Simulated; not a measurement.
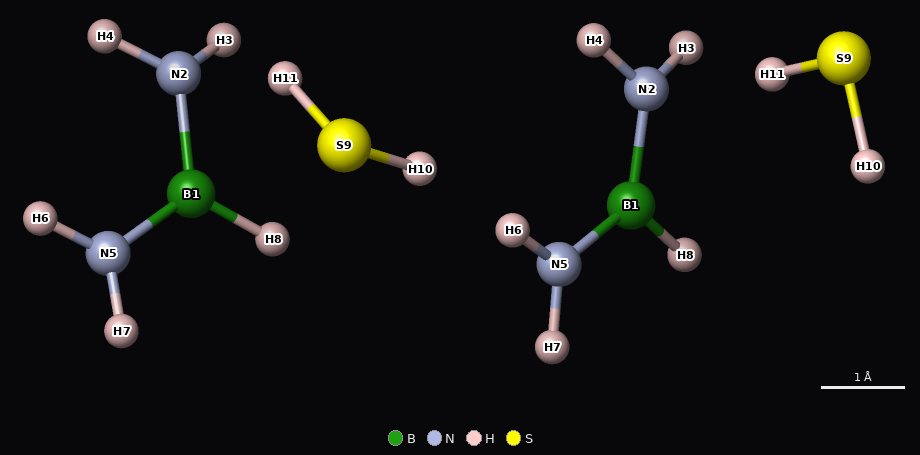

Two geometries of BN$_{2}$H$_{7}$S, drawn at one scale. One is the start of a relaxation, the other its converged end. Style: ball-and-stick. Shown at a tilt.

All numbers below come from an electronic-structure code, RKS PBE0/6-31G*. Set-up: no spin polarisation; force threshold 0.03 eV/Å; at most 50 steps.

Question: Which one is relaxed?

Answer: The right one is the relaxed one. The run was meant to prepare an end point of a later path (reaction) calculation, from a guessed geometry; whether the relaxed structure still is that end point isn't judged here. The energy falls by 24.7 kJ/mol in 25 accepted moves (28 points after the start). Largest force component: 1.8 eV/Å at the start, 0.0089 eV/Å at the end. The line search rejected the trial steps at points 9, 20, 22 of the run, counted from 0. The forces were under the threshold at step 15 (counted from 0), but the run went on from there. The largest move after the best rigid fit is that of S9, 1.16 Å. By element the largest moves are S 1.16 Å, H 1.00 Å, B 0.41 Å, N 0.23 Å. Among the contacts that change: B1–N2 1.491 → 1.427 Å, S9–H11 1.377 → 1.360 Å. The run took 84 s on 1 thread of Arm Neoverse V2 (shared host), peak memory 0.15 GiB.

Limits of the set-up: the start holds two separate molecules, 2.3 Å apart at their closest, whose relative position is a soft coordinate and is computed without a dispersion correction.
